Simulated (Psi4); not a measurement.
**UPBEh-3c/def2-mSVP (density fitting) run of CuCO (SMILES [O+]#[C-]->[Cu])**

Aim: the vertical ionisation energy of CuCO at UPBEh-3c/def2-mSVP (density fitting), from 2 runs. The job is set up through a Python script.

The results are computed with Psi4 1.11.

## (1) The molecule

CuCO has 3 atoms, charge 0, and is taken as a doublet. SMILES: `[O+]#[C-]->[Cu]`. Geometry: a GFN2-xTB relaxation, a rough one for these elements and not checked as a minimum.

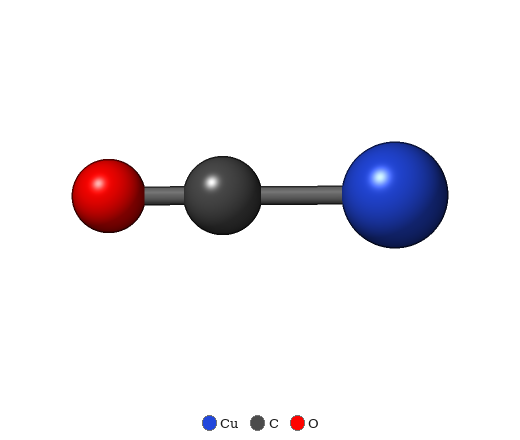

Viewed from a chosen angle; copper blue, carbon dark grey, oxygen red.

## (2) The energy at UPBEh-3c/def2-mSVP (density fitting)

ccuo.py reads:

```python
import psi4

psi4.set_memory('1600 MB')
psi4.set_num_threads(1)
psi4.core.set_output_file('output.dat', False)

m = psi4.geometry("""
0 2
Cu    -0.015250     0.020630    -1.608240
C      0.002160    -0.002740     0.204610
O      0.013100    -0.017890     1.403630
units angstrom
no_reorient
no_com
""")

psi4.set_options({
    'reference': 'uks',
})

result, w = psi4.energy('pbeh-3c', return_wfn=True)
print(f'pbeh-3c energy: {result:.10f} Eh')
```

Command:

```console
python ccuo.py
```

output.dat (excerpt; [...] marks lines left out):

```text
[...]
  Running in c1 symmetry.
[...]
  Nuclear repulsion =  112.723078028422719
[...]
  Multiplicity = 2
[...]
  Nalpha       = 22
  Nbeta        = 21
[...]
    Number of basis functions: 61
[...]
   @DF-UKS iter   1: -1750.51370841496214   -1.23125e+00   3.37982e-02 DIIS/ADIIS
[...]
   @DF-UKS iter  12: -1752.59642407189335   -3.89900e-08   3.99191e-07 DIIS
[...]
   @S^2 Observed:                7.517067464E-01
[...]
    Orbital Energies [Eh]
    ---------------------
    Alpha Occupied:
       1A   -324.452818     2A    -39.410972     3A    -34.518159
       4A    -34.513340     5A    -34.513340     6A    -19.636630
       7A    -10.630843     8A     -4.540357     9A     -2.990194
      10A     -2.979746    11A     -2.979746    12A     -1.266094
      13A     -0.691204    14A     -0.565627    15A     -0.541545
      16A     -0.541544    17A     -0.378670    18A     -0.378669
      19A     -0.377248    20A     -0.377248    21A     -0.361047
      22A     -0.170868
    Alpha Virtual:
      23A     -0.066378    24A     -0.066377    25A      0.069419
[...]
  @DF-UKS Final Energy: -1752.59642407189335
   => Energetics <=
    Nuclear Repulsion Energy =            112.7230780284227194
    One-Electron Energy =               -2664.6118945185439770
    Two-Electron Energy =                 846.2715039399270154
    DFT Exchange-Correlation Energy =     -46.9806707408735562
    Empirical Dispersion Energy =           0.0015592191745740
    VV10 Nonlocal Energy =                  0.0000000000000000
    Total Energy =                      -1752.5964240718933524
[...]
 Multipole Moments:
 ------------------------------------------------------------------------------------
     Multipole            Electronic (a.u.)      Nuclear  (a.u.)        Total (a.u.)
 ------------------------------------------------------------------------------------
 L = 1.  Multiply by 2.5417464519 to convert [e a0] to [Debye]
 Dipole X            :          0.6199477           -0.6131972            0.0067505
 Dipole Y            :         -0.8371778            0.8290417           -0.0081360
 Dipole Z            :         65.1788423          -64.5951097            0.5837325
 Magnitude           :                                                    0.5838282
[...]
```

The script printed:

```text
pbeh-3c energy: -1752.5964240719 Eh
```

Wall time 5.4 s (1 thread of Intel Xeon 6975P-C (Granite Rapids), shared host); peak memory 0.3 GiB.

## (3) The singlet cation, same level

ccuo.py reads:

```python
import psi4

psi4.set_memory(1600000000)
psi4.set_num_threads(1)
psi4.set_output_file('run.log', False)

molecule = psi4.geometry("""
1 1
Cu    -0.015250     0.020630    -1.608240
C      0.002160    -0.002740     0.204610
O      0.013100    -0.017890     1.403630
units angstrom
no_reorient
no_com
""")

psi4.set_options({
    'reference': 'uks',
})

result = psi4.energy("pbeh-3c", molecule=molecule)
print(f'pbeh-3c energy: {result:.10f} Eh')
```

Command:

```console
python ccuo.py
```

run.log (excerpt; [...] marks lines left out):

```text
[...]
  Running in c1 symmetry.
[...]
  Nuclear repulsion =  112.723078028422719
[...]
  Multiplicity = 1
[...]
  Nalpha       = 21
  Nbeta        = 21
[...]
    Number of basis functions: 61
[...]
   @DF-UKS iter   1: -1750.45582898014959   -1.17337e+00   3.33008e-02 DIIS/ADIIS
[...]
   @DF-UKS iter  11: -1752.37021492181020   -7.87350e-09   2.12665e-07 DIIS
[...]
   @S^2 Observed:               -2.131628207E-14
[...]
    Orbital Energies [Eh]
    ---------------------
    Alpha Occupied:
       1A   -324.709856     2A    -39.663905     3A    -34.769334
       4A    -34.768238     5A    -34.768238     6A    -19.848592
       7A    -10.846061     8A     -4.807413     9A     -3.258996
      10A     -3.250261    11A     -3.250261    12A     -1.466760
      13A     -0.893383    14A     -0.780873    15A     -0.740336
      16A     -0.740336    17A     -0.650438    18A     -0.650438
      19A     -0.649861    20A     -0.649861    21A     -0.618074
    Alpha Virtual:
      22A     -0.276322    23A     -0.275065    24A     -0.275065
      25A     -0.084890    26A     -0.073052    27A     -0.073052
[...]
  @DF-UKS Final Energy: -1752.37021492181020
   => Energetics <=
    Nuclear Repulsion Energy =            112.7230780284227194
    One-Electron Energy =               -2654.0707704958053910
    Two-Electron Energy =                 835.8370479170965837
    DFT Exchange-Correlation Energy =     -46.8611295906988374
    Empirical Dispersion Energy =           0.0015592191745740
    VV10 Nonlocal Energy =                  0.0000000000000000
    Total Energy =                      -1752.3702149218102022
[...]
 Multipole Moments:
 ------------------------------------------------------------------------------------
     Multipole            Electronic (a.u.)      Nuclear  (a.u.)        Total (a.u.)
 ------------------------------------------------------------------------------------
 L = 1.  Multiply by 2.5417464519 to convert [e a0] to [Debye]
 Dipole X            :          0.5876810           -0.6131972           -0.0255162
 Dipole Y            :         -0.7945045            0.8290417            0.0345372
 Dipole Z            :         61.9017861          -64.5951097           -2.6933237
 Magnitude           :                                                    2.6936660
[...]
```

On the terminal:

```text
pbeh-3c energy: -1752.3702149218 Eh
```

Run time: 4.5 s. Hardware: 1 thread of Intel Xeon 6975P-C (Granite Rapids), shared host; peak memory 0.31 GiB.

## (4) Outcome

At UPBEh-3c/def2-mSVP (density fitting):

```
                                          quantity           value
                        doublet CuCO: total energy  -1752.59642 Eh
                       doublet CuCO: dipole moment          1.48 D
  doublet CuCO: HOMO energy (highest over α and β)        -4.65 eV
   doublet CuCO: LUMO energy (lowest over α and β)        -1.81 eV
                                doublet CuCO: ⟨S²⟩           0.752
                      singlet cation: total energy  -1752.37021 Eh
                       singlet cation: HOMO energy       -16.82 eV
                       singlet cation: LUMO energy        -7.52 eV
                     singlet cation: HOMO–LUMO gap         9.30 eV
vertical ionisation energy (to the singlet cation)        6.155 eV
```

What this shows: The vertical ionisation energy comes to 6.16 eV (142 kcal/mol). Only the singlet of the ionised species was computed; a triplet could lie lower.
